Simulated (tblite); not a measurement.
## Run report: C18H18O4, geometry relaxation (part 1 of 2)

C18H18O4, computed with GFN2-xTB geometry optimisation, gas phase (tblite 0.8.0).

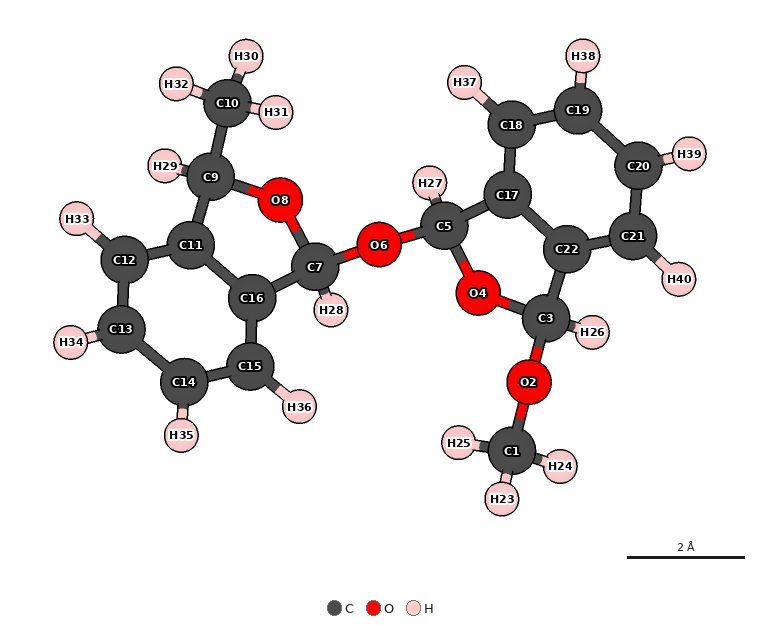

Figure 1. The structure as given in the input (ball-and-stick view, seen on its broad side; atoms are numbered from 1 in the order of the input). Bond lengths as drawn: C–C 1.38 to 1.52 Å, C–H 1.08 to 1.10 Å and C–O 1.41 to 1.45 Å.

The input:
```
{"job": {"kind": "relax", "xc": "GFN2-xTB", "basis": "xTB"}, "charge": 0, "multiplicity": 1}
C      2.946900    -1.156800     2.514900
O      2.899400    -0.113300     1.544600
C      3.066300    -0.620300     0.233100
O      1.943900    -1.430000    -0.180700
C      1.066600    -0.664400    -1.019100
O     -0.053100    -0.166300    -0.316900
C     -0.939300    -1.209800     0.014800
O     -1.670300    -1.663800    -1.140500
C     -3.001700    -1.095000    -1.135300
C     -3.077500     0.017100    -2.169500
C     -3.201200    -0.613700     0.257700
C     -4.344600    -0.142900     0.884400
C     -4.248500     0.275000     2.219600
C     -3.015100     0.218000     2.889800
C     -1.876000    -0.253000     2.249100
C     -1.989400    -0.676700     0.939100
C      1.901200     0.487100    -1.474900
C      1.637500     1.438300    -2.444600
C      2.591700     2.439400    -2.661100
C      3.781400     2.468300    -1.910700
C      4.022100     1.505200    -0.933300
C      3.071900     0.515900    -0.734200
H      2.858000    -0.699700     3.515500
H      3.887600    -1.700300     2.462800
H      2.105700    -1.843700     2.379700
H      3.973000    -1.211700     0.147600
H      0.771500    -1.279700    -1.878100
H     -0.431500    -2.068100     0.475800
H     -3.709000    -1.894800    -1.377500
H     -2.848500    -0.378000    -3.163700
H     -2.331000     0.801800    -1.972000
H     -4.068000     0.482600    -2.194600
H     -5.290800    -0.087900     0.356400
H     -5.123500     0.650800     2.732400
H     -2.953900     0.558700     3.920600
H     -0.916500    -0.284800     2.758600
H      0.709900     1.425700    -3.010700
H      2.411300     3.206400    -3.415900
H      4.506900     3.252600    -2.088600
H      4.926600     1.535600    -0.338700
```

The first line tells a small driver script what to run in tblite; the rest is the geometry in Å.

Hardware: 1 CPU thread, shared host.

Launch command:
```bash
OMP_NUM_THREADS=1 python <driver script> task.json out
```

The program's output:
```
step      E/eV     max force
  0   -1741.36519    1.214
  1   -1741.47601    0.474
  2   -1741.51347    0.340
  3   -1741.53039    0.245
  4   -1741.54150    0.173
  5   -1741.54899    0.142
  6   -1741.55429    0.122
  7   -1741.55686    0.091
  8   -1741.55826    0.079
  9   -1741.55924    0.063
 10   -1741.55992    0.050
 11   -1741.56032    0.030
 12   -1741.56059    0.030
 13   -1741.56084    0.032
 14   -1741.56109    0.035
 15   -1741.56134    0.035
 16   -1741.56161    0.032
 17   -1741.56197    0.034
 18   -1741.56246    0.046
 19   -1741.56301    0.049
 20   -1741.56347    0.039
 21   -1741.56376    0.026
 22   -1741.56396    0.027
 23   -1741.56414    0.029
 24   -1741.56432    0.023
 25   -1741.56450    0.024
 26   -1741.56467    0.022
 27   -1741.56485    0.026
 28   -1741.56502    0.030
 29   -1741.56518    0.028
 30   -1741.56537    0.028
 31   -1741.56561    0.032
 32   -1741.56591    0.033
 33   -1741.56620    0.032
 34   -1741.56643    0.025
 35   -1741.56661    0.033
 36   -1741.56679    0.032
 37   -1741.56700    0.028
 38   -1741.56723    0.031
 39   -1741.56746    0.027
 40   -1741.56767    0.028
 41   -1741.56787    0.027
 42   -1741.56805    0.021
 43   -1741.56821    0.024
 44   -1741.56838    0.024
 45   -1741.56856    0.023
 46   -1741.56875    0.019
```

Trajectory as extended XYZ (Å, eV, eV/Å), 12 of the 24 frames kept, from step=0 to step=46:
```
40
Properties=species:S:1:pos:R:3:forces:R:3 step=0 energy=-1741.36519
C     2.9469   -1.1568    2.5149   -0.3830   0.5150   0.3340
O     2.8994   -0.1133    1.5446    0.3010  -0.8310  -0.2030
C     3.0663   -0.6203    0.2331   -1.1120   0.3520   0.3380
O     1.9439   -1.4300   -0.1807    0.1980   0.4610  -0.1750
C     1.0666   -0.6644   -1.0191    0.4120   0.2090   0.3670
O    -0.0531   -0.1663   -0.3169    0.3460  -0.9100  -0.2420
C    -0.9393   -1.2098    0.0148   -0.8430   0.0630  -0.3970
O    -1.6703   -1.6638   -1.1405    0.0640   0.1410   0.7530
C    -3.0017   -1.0950   -1.1353    0.5480  -0.1540  -0.2000
C    -3.0775    0.0171   -2.1695    0.0660   0.5950  -0.5060
C    -3.2012   -0.6137    0.2577   -0.1130   0.2790   0.5500
C    -4.3446   -0.1429    0.8844    0.1150   0.1800   0.5050
C    -4.2485    0.2750    2.2196    0.6920  -0.2480  -0.3160
C    -3.0151    0.2180    2.8898   -0.5720   0.0920  -0.2300
C    -1.8760   -0.2530    2.2491    0.0490   0.0050   0.1110
C    -1.9894   -0.6767    0.9391   -0.3300   0.2600   0.1240
C     1.9012    0.4871   -1.4749    0.0890   0.4670  -0.1880
C     1.6375    1.4383   -2.4446    0.2740   0.4430  -0.0800
C     2.5917    2.4394   -2.6611    0.2670  -0.2160   0.3230
C     3.7814    2.4683   -1.9107   -0.6920  -0.2090  -0.2170
C     4.0221    1.5052   -0.9333   -0.0720   0.1140  -0.1530
C     3.0719    0.5159   -0.7342    0.1750   0.5760  -0.2360
H     2.8580   -0.6997    3.5155    0.0430   0.0290  -0.4930
H     3.8876   -1.7003    2.4628    0.1520  -0.1120  -0.0980
H     2.1057   -1.8437    2.3797    0.0970  -0.0380  -0.0830
H     3.9730   -1.2117    0.1476    0.2150  -0.4950   0.1670
H     0.7715   -1.2797   -1.8781   -0.2440  -0.2910   0.2380
H    -0.4315   -2.0681    0.4758    0.2950   0.0220  -0.3320
H    -3.7090   -1.8948   -1.3775    0.0700  -0.1110  -0.1490
H    -2.8485   -0.3780   -3.1637   -0.1270  -0.0500   0.1820
H    -2.3310    0.8018   -1.9720   -0.2550  -0.3240   0.1830
H    -4.0680    0.4826   -2.1946    0.1760  -0.1720   0.0800
H    -5.2908   -0.0879    0.3564    0.1670  -0.0270   0.0880
H    -5.1235    0.6508    2.7324    0.0870  -0.0530  -0.0500
H    -2.9539    0.5587    3.9206   -0.0200  -0.0950  -0.2440
H    -0.9165   -0.2848    2.7586   -0.2300   0.0060  -0.1140
H     0.7099    1.4257   -3.0107    0.2380  -0.0420   0.1480
H     2.4113    3.2064   -3.4159    0.0740  -0.2870   0.2690
H     4.5069    3.2526   -2.0886   -0.1000  -0.1130   0.0210
H     4.9266    1.5356   -0.3387   -0.1160  -0.0320  -0.0750
40
Properties=species:S:1:pos:R:3:forces:R:3 step=2 energy=-1741.51347
C     2.9399   -1.1494    2.5200    0.0810  -0.2220  -0.1010
O     2.9066   -0.1329    1.5409    0.0040   0.0470   0.0610
C     3.0437   -0.6139    0.2393    0.2100  -0.0120  -0.1390
O     1.9494   -1.4166   -0.1859    0.0540   0.0610  -0.0710
C     1.0782   -0.6604   -1.0138    0.0800   0.0010  -0.1940
O    -0.0441   -0.1909   -0.3227    0.0060  -0.0970   0.0180
C    -0.9607   -1.2116    0.0073    0.0160  -0.1100   0.1880
O    -1.6702   -1.6616   -1.1202   -0.1470  -0.1280   0.0760
C    -2.9886   -1.0956   -1.1391   -0.0860   0.1330   0.0390
C    -3.0755    0.0292   -2.1812    0.0250  -0.1330   0.0580
C    -3.2054   -0.6066    0.2675    0.0390   0.0610  -0.1160
C    -4.3434   -0.1390    0.8927   -0.0040   0.0540   0.0390
C    -4.2388    0.2722    2.2162    0.0420   0.0080   0.0040
C    -3.0217    0.2192    2.8853   -0.0530   0.0390   0.0140
C    -1.8792   -0.2516    2.2526    0.0250   0.0280   0.0650
C    -1.9963   -0.6676    0.9450   -0.0630   0.1150  -0.0600
C     1.9038    0.5020   -1.4800   -0.0110   0.0610   0.0900
C     1.6425    1.4484   -2.4461    0.0020   0.1240  -0.0340
C     2.5961    2.4370   -2.6571    0.0060  -0.0120   0.0150
C     3.7695    2.4656   -1.9146    0.0390   0.0360   0.0100
C     4.0221    1.5102   -0.9375   -0.0140   0.0580  -0.0230
C     3.0735    0.5302   -0.7381   -0.0490   0.1140   0.1240
H     2.8586   -0.6951    3.5036   -0.0200   0.2330  -0.0760
H     3.8887   -1.7022    2.4604   -0.0800  -0.0110  -0.0050
H     2.1086   -1.8450    2.3775    0.0110  -0.0670  -0.0170
H     3.9725   -1.2242    0.1534   -0.3050  -0.1020   0.1100
H     0.7651   -1.2883   -1.8677   -0.0280  -0.1630   0.2570
H    -0.4238   -2.0653    0.4632    0.0570   0.0640  -0.2710
H    -3.7047   -1.8974   -1.3826    0.2140   0.0410  -0.1010
H    -2.8523   -0.3799   -3.1605   -0.0440  -0.0540  -0.0990
H    -2.3367    0.7944   -1.9654    0.0380   0.0420   0.1460
H    -4.0643    0.4779   -2.1921   -0.0330  -0.0420   0.0480
H    -5.2840   -0.0886    0.3608    0.0440   0.0000   0.0750
H    -5.1165    0.6473    2.7284    0.0930  -0.0490  -0.0370
H    -2.9556    0.5556    3.9121   -0.0530  -0.0300  -0.0790
H    -0.9228   -0.2846    2.7559   -0.0940   0.0070  -0.0100
H     0.7182    1.4249   -3.0061    0.0830   0.0130   0.0160
H     2.4143    3.1964   -3.4063    0.0480  -0.0470   0.0490
H     4.5008    3.2465   -2.0878   -0.1130  -0.0800  -0.0180
H     4.9225    1.5350   -0.3418   -0.0200   0.0200  -0.0510
40
Properties=species:S:1:pos:R:3:forces:R:3 step=4 energy=-1741.54150
C     2.9408   -1.1561    2.5176   -0.0080   0.0040  -0.0280
O     2.9091   -0.1367    1.5420   -0.0160   0.0720  -0.0180
C     3.0462   -0.6112    0.2354    0.0560   0.0520   0.0150
O     1.9543   -1.4102   -0.1914    0.0450  -0.0560  -0.0510
C     1.0845   -0.6592   -1.0199   -0.0900  -0.0160   0.0380
O    -0.0415   -0.2017   -0.3234   -0.0590   0.1590   0.0320
C    -0.9658   -1.2161    0.0128    0.1130   0.0550  -0.0140
O    -1.6778   -1.6681   -1.1103   -0.0750  -0.1070   0.0000
C    -2.9890   -1.0901   -1.1382   -0.0570  -0.0070   0.0290
C    -3.0735    0.0272   -2.1821    0.0170  -0.0230   0.0330
C    -3.2069   -0.6000    0.2651    0.0950   0.0550  -0.0550
C    -4.3417   -0.1358    0.8950   -0.0170   0.0340  -0.0640
C    -4.2360    0.2725    2.2156    0.0210   0.0140   0.0000
C    -3.0226    0.2207    2.8844   -0.0350   0.0320   0.0190
C    -1.8822   -0.2494    2.2547    0.0650   0.0100  -0.0470
C    -1.9994   -0.6591    0.9457    0.0360  -0.0180  -0.0930
C     1.9036    0.5108   -1.4781   -0.0430  -0.0710   0.1020
C     1.6441    1.4549   -2.4457   -0.0380  -0.0190   0.0450
C     2.5978    2.4370   -2.6559   -0.0070   0.0280   0.0080
C     3.7680    2.4659   -1.9145    0.0340   0.0270   0.0140
C     4.0218    1.5149   -0.9393   -0.0260  -0.0310   0.0940
C     3.0711    0.5395   -0.7328   -0.0170   0.0170   0.0590
H     2.8579   -0.6822    3.4946   -0.0130   0.1040  -0.1000
H     3.8864   -1.7045    2.4595    0.0400  -0.0850   0.0090
H     2.1096   -1.8496    2.3759   -0.0240  -0.0830  -0.0060
H     3.9578   -1.2343    0.1607   -0.0760  -0.1160   0.0260
H     0.7618   -1.3005   -1.8524    0.0090  -0.1690   0.0370
H    -0.4178   -2.0632    0.4463    0.0660  -0.1300  -0.0610
H    -3.6926   -1.8962   -1.3896    0.0750   0.0050  -0.0740
H    -2.8557   -0.3831   -3.1642   -0.0180  -0.0030  -0.0220
H    -2.3368    0.7939   -1.9559    0.0130   0.0110   0.0580
H    -4.0645    0.4740   -2.1887   -0.0020  -0.0390   0.0320
H    -5.2805   -0.0887    0.3660   -0.0620   0.0130   0.0250
H    -5.1099    0.6438    2.7257   -0.0580   0.0130   0.0520
H    -2.9592    0.5536    3.9070   -0.0410   0.0260   0.0940
H    -0.9280   -0.2842    2.7556   -0.0070  -0.0010   0.0390
H     0.7240    1.4256   -3.0049   -0.0260   0.0260  -0.0610
H     2.4178    3.1919   -3.4017    0.0240   0.0990  -0.0950
H     4.4943    3.2419   -2.0891    0.0480   0.0820  -0.0590
H     4.9206    1.5361   -0.3454    0.0550   0.0350  -0.0130
40
Properties=species:S:1:pos:R:3:forces:R:3 step=6 energy=-1741.55429
C     2.9407   -1.1593    2.5144   -0.0250   0.0590  -0.0140
O     2.9097   -0.1356    1.5415   -0.0140  -0.0390  -0.0250
C     3.0495   -0.6074    0.2347   -0.0930  -0.0400   0.0680
O     1.9594   -1.4096   -0.1973   -0.0250  -0.0310   0.0160
C     1.0828   -0.6600   -1.0203   -0.0480  -0.0230   0.0890
O    -0.0433   -0.1990   -0.3225   -0.0180   0.0480  -0.0320
C    -0.9627   -1.2163    0.0140    0.0100  -0.0060  -0.0850
O    -1.6851   -1.6775   -1.1042    0.0770  -0.0090   0.0190
C    -2.9909   -1.0881   -1.1369    0.0740  -0.0670  -0.0360
C    -3.0714    0.0255   -2.1812    0.0100   0.0480  -0.0180
C    -3.2049   -0.5925    0.2613    0.0620   0.0090   0.0280
C    -4.3400   -0.1321    0.8928   -0.0410   0.0510  -0.0290
C    -4.2349    0.2738    2.2144    0.0050   0.0340   0.0260
C    -3.0226    0.2229    2.8849   -0.0230   0.0230  -0.0050
C    -1.8822   -0.2471    2.2528    0.0390   0.0310  -0.0040
C    -1.9974   -0.6552    0.9429    0.0290  -0.0350  -0.0140
C     1.9005    0.5130   -1.4729   -0.0230  -0.0310   0.0060
C     1.6431    1.4570   -2.4420   -0.0280   0.0150   0.0080
C     2.5982    2.4391   -2.6550   -0.0200   0.0310   0.0080
C     3.7688    2.4672   -1.9132   -0.0090   0.0520  -0.0130
C     4.0205    1.5175   -0.9356   -0.0090   0.0250   0.0500
C     3.0685    0.5448   -0.7265    0.0030  -0.0110  -0.0330
H     2.8566   -0.6691    3.4835   -0.0110   0.0090  -0.0640
H     3.8869   -1.7105    2.4595   -0.0030  -0.0270   0.0090
H     2.1093   -1.8565    2.3746    0.0220  -0.0030   0.0020
H     3.9460   -1.2470    0.1662    0.0590  -0.0660  -0.0080
H     0.7604   -1.3171   -1.8415    0.0060  -0.0620   0.0090
H    -0.4106   -2.0694    0.4332    0.0300  -0.0580  -0.0070
H    -3.6825   -1.8958   -1.3980   -0.0700  -0.0470  -0.0400
H    -2.8587   -0.3848   -3.1669    0.0060   0.0400   0.0540
H    -2.3365    0.7939   -1.9475   -0.0150  -0.0240  -0.0060
H    -4.0645    0.4694   -2.1849    0.0180  -0.0260   0.0220
H    -5.2826   -0.0879    0.3701   -0.0410   0.0110   0.0030
H    -5.1095    0.6424    2.7270   -0.0490   0.0030   0.0310
H    -2.9637    0.5539    3.9095   -0.0200   0.0080   0.0510
H    -0.9307   -0.2842    2.7580    0.0120  -0.0080   0.0270
H     0.7258    1.4276   -3.0077   -0.0050   0.0160  -0.0290
H     2.4214    3.1947   -3.4043    0.0240   0.0300  -0.0380
H     4.4937    3.2442   -2.0933    0.0530   0.0510  -0.0370
H     4.9231    1.5387   -0.3479    0.0520   0.0220   0.0100
40
Properties=species:S:1:pos:R:3:forces:R:3 step=8 energy=-1741.55826
C     2.9401   -1.1587    2.5123    0.0010  -0.0070  -0.0010
O     2.9087   -0.1363    1.5403   -0.0150  -0.0320  -0.0170
C     3.0479   -0.6088    0.2365   -0.0100  -0.0550  -0.0320
O     1.9591   -1.4115   -0.1977   -0.0560  -0.0120   0.0550
C     1.0801   -0.6614   -1.0174    0.0200  -0.0040  -0.0160
O    -0.0451   -0.1958   -0.3237   -0.0060  -0.0480  -0.0310
C    -0.9605   -1.2171    0.0115   -0.0150  -0.0330   0.0170
O    -1.6837   -1.6813   -1.1027    0.0490   0.0010  -0.0350
C    -2.9887   -1.0905   -1.1381    0.0250  -0.0360  -0.0100
C    -3.0703    0.0261   -2.1807    0.0070  -0.0130   0.0230
C    -3.2028   -0.5898    0.2608    0.0090  -0.0300   0.0040
C    -4.3400   -0.1285    0.8912   -0.0020   0.0290  -0.0100
C    -4.2354    0.2759    2.2144    0.0000   0.0330   0.0170
C    -3.0227    0.2248    2.8853   -0.0020   0.0180  -0.0140
C    -1.8808   -0.2447    2.2519   -0.0030   0.0280   0.0270
C    -1.9948   -0.6556    0.9420   -0.0140  -0.0070   0.0190
C     1.8983    0.5122   -1.4713    0.0140   0.0090  -0.0240
C     1.6415    1.4582   -2.4402   -0.0030   0.0290  -0.0050
C     2.5972    2.4414   -2.6543   -0.0060   0.0200   0.0130
C     3.7691    2.4701   -1.9128   -0.0100   0.0350   0.0090
C     4.0196    1.5202   -0.9325   -0.0080   0.0330  -0.0010
C     3.0677    0.5453   -0.7256    0.0070  -0.0150  -0.0240
H     2.8556   -0.6642    3.4775   -0.0130   0.0050  -0.0030
H     3.8864   -1.7134    2.4600   -0.0300   0.0150   0.0050
H     2.1102   -1.8587    2.3744    0.0160   0.0170   0.0010
H     3.9442   -1.2536    0.1675    0.0080  -0.0030  -0.0040
H     0.7604   -1.3250   -1.8371    0.0000   0.0000   0.0360
H    -0.4072   -2.0736    0.4285    0.0120   0.0210  -0.0160
H    -3.6824   -1.8977   -1.4025   -0.0300  -0.0090  -0.0070
H    -2.8590   -0.3832   -3.1656    0.0210   0.0320   0.0090
H    -2.3366    0.7933   -1.9451    0.0070   0.0050  -0.0060
H    -4.0639    0.4668   -2.1825    0.0010  -0.0100   0.0240
H    -5.2857   -0.0870    0.3713    0.0100   0.0110   0.0060
H    -5.1117    0.6420    2.7290   -0.0060  -0.0120   0.0020
H    -2.9662    0.5542    3.9125   -0.0090  -0.0120  -0.0130
H    -0.9307   -0.2845    2.7603    0.0060  -0.0030   0.0170
H     0.7260    1.4291   -3.0102    0.0100   0.0120  -0.0050
H     2.4237    3.1970   -3.4071    0.0160  -0.0200   0.0080
H     4.4960    3.2474   -2.0965    0.0030  -0.0060  -0.0130
H     4.9263    1.5408   -0.3483   -0.0040   0.0150  -0.0060
```

Time and hardware: the GFN2-xTB geometry optimisation behind this (40 atoms in its input) needed 1.1 s (wall time) on one thread of Arm Neoverse V1, with a peak memory of 0.17 GiB. The machine was shared with other jobs, which can slow a run.
